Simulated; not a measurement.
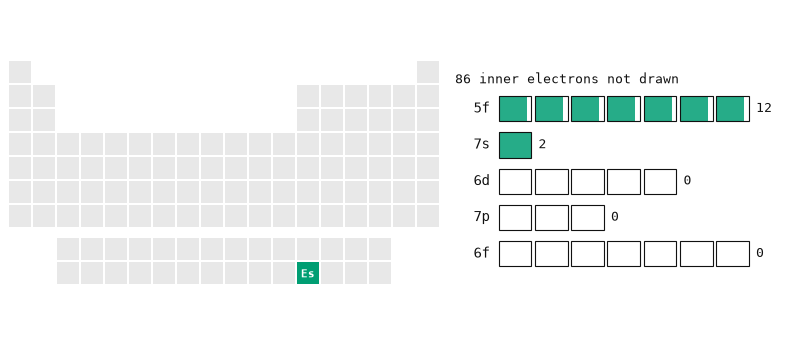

Figure 1. Left, the place of einsteinium in the periodic table; right, the outer shells as the input fills them: a box for each of the 2l + 1 orbitals, shaded by the share of the shell that is filled, with the electron count at the right.

# Atomic calculation for Es⁻

- system: Es⁻, configuration [Rn] 5f12 7s2 6d0 7p0 6f0.
- method: scalar-relativistic Kohn-Sham, r2SCAN, spin-polarised, spherical densities, finite nucleus (a radial solver)

**Input file**
```
Z 99
configuration [Rn] 5f12 7s2 6d0 7p0 6f0
relativity scalar-relativistic
functional r2scan,r2scan
spin polarised
nucleus finite rms 5.8505 fm
wall 20 bohr
c 137.035999084
```

Energies in input and log are in hartree, lengths in bohr (the nuclear radius in fm).

**Output**
```
1s      1   1.0000       -5114.44185398
2s      1   1.0000        -986.73400870
2p      1   3.0000        -796.99549657
3s      1   1.0000        -256.45432192
3p      1   3.0000        -204.51606271
3d      1   5.0000        -164.31881311
4s      1   1.0000         -69.33543799
4p      1   3.0000         -52.37324359
4d      1   5.0000         -36.98239686
4f      1   7.0000         -21.34675884
5s      1   1.0000         -16.91630380
5p      1   3.0000         -11.51978196
5d      1   5.0000          -6.24803033
5f      1   7.0000          -1.38158392
6s      1   1.0000          -3.33061458
6p      1   3.0000          -1.96596879
7s      1   1.0000          -0.72500451
6d      1   0.0000          -0.09548447
7p      1   0.0000          -0.03604176
6f      1   0.0000           0.03460442
1s      2   1.0000       -5114.44188038
2s      2   1.0000        -986.73396662
2p      2   3.0000        -796.99535083
3s      2   1.0000        -256.44303622
3p      2   3.0000        -204.50402994
3d      2   5.0000        -164.30958543
4s      2   1.0000         -69.33044669
4p      2   3.0000         -52.37031442
4d      2   5.0000         -36.97852089
4f      2   7.0000         -21.33778111
5s      2   1.0000         -16.88803795
5p      2   3.0000         -11.48146783
6d      2   0.0000          -0.09548447
7p      2   0.0000          -0.03604176
6f      2   0.0000           0.03460442
Etot 2.7633132482920833e+35
Ekin 3.932468228414691e+19
Encl -1.3699031931770272e+20
Eh 2.763313248296422e+35
Exc -4.3377272187844816e+23
err 7.293419885016362e+25
it 49
```

**What the run reported**

```tsv
quantity	value
outcome	not converged
total energy	276331324829208326415588127485722624.0000 hartree
kinetic energy	39324682284146909184.0000 hartree
electron–nucleus energy	−136990319317702721536.0000 hartree
Hartree energy	276331324829642193836201776139730944.0000 hartree
exchange–correlation energy	−433772721878448163782656.0000 hartree
SCF iterations	49
hardware	1 CPU thread, shared host
wall time	1.8 s
```

**What went wrong**

The run did not meet its convergence test in 49 iterations, so its last values are not results.
